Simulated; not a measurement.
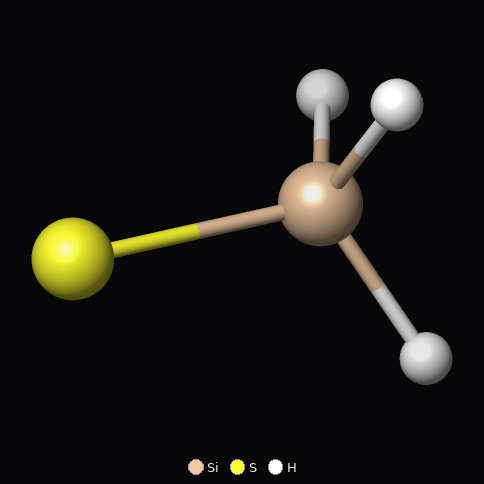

Charge 0, doublet. The geometry was computed by an optimisation with PBE-D4/def2-SVP. No frequency run is at hand to confirm it as a minimum. Properties computed with UKS PBE-D4/def2-SVP.

Estimate the dipole moment.

Answer. 1.06 D.

What is the ⟨S²⟩ of the determinant?

Answer. 0.753.

Run time: the run behind this (5 atoms in its input) took 31 s on 2 threads of AMD EPYC 7R13. The host was shared, and the program was a development build.
